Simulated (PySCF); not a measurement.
C3H8Al (SMILES C=C[CH2][AlH3-]) (charge −1)

```xyz
12

C    -2.0174    0.6837    0.0613
C    -0.8851    0.3998   -0.6096
C     0.0302   -0.7317   -0.4246
Al    1.7803   -0.1974    0.5334
H    -2.4004    0.0154    0.8411
H    -2.5717    1.6103   -0.1178
H    -0.5624    1.1361   -1.3625
H    -0.4331   -1.5542    0.1484
H     0.3769   -1.1292   -1.3957
H     2.7859   -1.5015    0.4518
H     2.4376    1.0789   -0.2723
H     1.4638    0.1890    2.0969
```

Geometry: PBE0-D3(BJ)/def2-SVP.

Computed with PySCF 2.14.0, density-fitted response routines, DFT single point, gas phase, functional B3LYP.

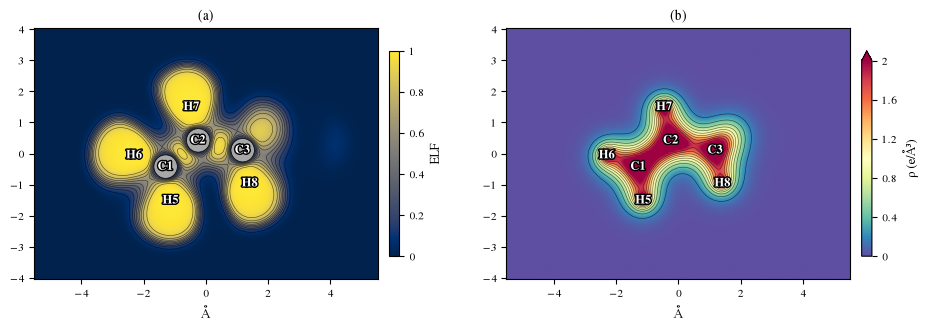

Figure 1. (a) ELF; (b) electron density on the plane of atoms C2, C1 and H6. Grey discs cover the atomic cores in the ELF map.

Describe what can be read from this map.

The section cuts through C and H sites.
C–C (1.35 Å): ρ is about 2.3 e/Å³ halfway; the ELF peaks at about 0.95 between the atoms (a covalent bond).
C–H (1.09 Å): ρ at the midpoint is about 2 e/Å³; the ELF climbs to about 1 towards the hydrogen, as it does in any bond to H (an ordinary covalent bond to hydrogen).
C–C (1.47 Å): the density is about 1.8 e/Å³ at the midpoint; the ELF peaks at about 0.95 between the atoms, as expected for a covalent bond.

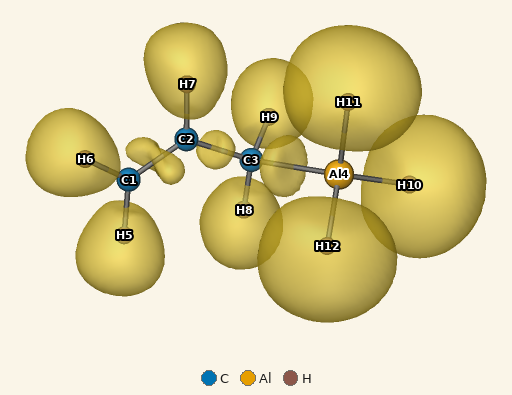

Figure 2. Isosurface of the electron localisation function at 0.85 (yellow), seen from one side. Only the valence region is drawn (cores and ρ < 0.01 e/Å³ removed).

Identify the bonds, lone pairs and shells in this picture.

The ELF exceeds this value in one region between bonded Al–C atoms (shared pairs), two regions between bonded C–C atoms (shared pairs) and eight regions around hydrogen nuclei. Profiles from the grid: C–Al (2.07 Å): the ELF peaks at about 0.95 between the atoms; a polar covalent bond.

Time and hardware: the PySCF run behind this (12 atoms in its input) needed 20 s of wall time on one thread of Intel Xeon at 2.7 GHz, with a peak memory of 0.64 GiB. The host was shared with other jobs, which can slow a run.
